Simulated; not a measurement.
Single-point calculation of O

O (P6/mmm, 3 atoms in the cell), set up with DFT, PBE, all-electron datasets made for the crystal.

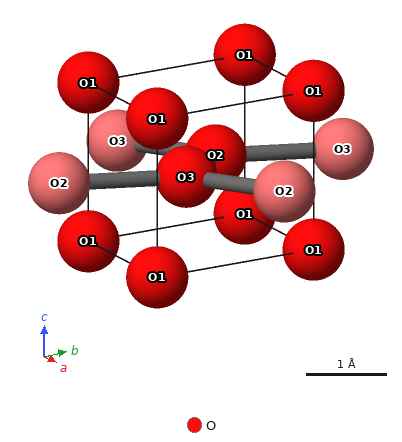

The structure (ball-and-stick view of the cell of the calculation, seen slightly off an axis; neighbours outside the cell are drawn fainter; atoms are numbered from 1 in the order of the input).

## The input
```yaml
crystal:
  lattice:
    - [2.9079777594, 0.0, 0.0]
    - [-1.4539888797, 2.5183826133, 0.0]
    - [0.0, 0.0, 2.0273079027]
  atoms:
    - { symbol: O, position: [0.0, 0.0, 0.0] }
    - { symbol: O, position: [0.3333333333, 0.6666666667, 0.5] }
    - { symbol: O, position: [0.6666666667, 0.3333333333, 0.5] }
kpoints:
  mp_grid: { grid: [10, 10, 14] }
scf:
  max_iter: 60
hamiltonian:
  xc: pbe
  pseudopotentials: { kind: all_electron, datasets: crystal }
output:
  forces: true
  stress: true
  eigenvalues: true
```

Hardware: 1 thread of Arm Neoverse V2, 24 GiB of memory available, shared host.

Launch command:
```bash
dft run input.yaml --threads 1 --pin off --max-ram 3072MiB --backend cpu --events-out ev --progress --plain --runs-dir out
```

## Output
```
Error: YAML parse error: `scf.occupations.method` is required: fixed only where the cell keeps a band gap throughout the run, explicit beside scf.occupations.values (under evaluate: without them), else a smearing such as fermi_dirac (scf.occupations.width is optional; its entry in the input reference gives the default)
```

## Outcome

| quantity | value |
| --- | --- |
| outcome | refused by the program |
| space group (tolerance 0.01 Å) | P6/mmm (191) |

The input was spoiled on purpose: no occupation method (`scf.occupations`). The program refused the input: “YAML parse error: `scf.occupations.method` is required: fixed only where the cell keeps a band gap throughout the run, explicit beside scf.occupations.values (under evaluate: without them), else a smearing such as fermi_dirac (scf.occupations.width is optional; its entry in the input reference gives the default)”

Run time: the run behind this (3 atoms in its input) lasted 0.02 s of wall time on one thread of Arm Neoverse V2. The machine was shared, so the time is rough. The program was a development build.
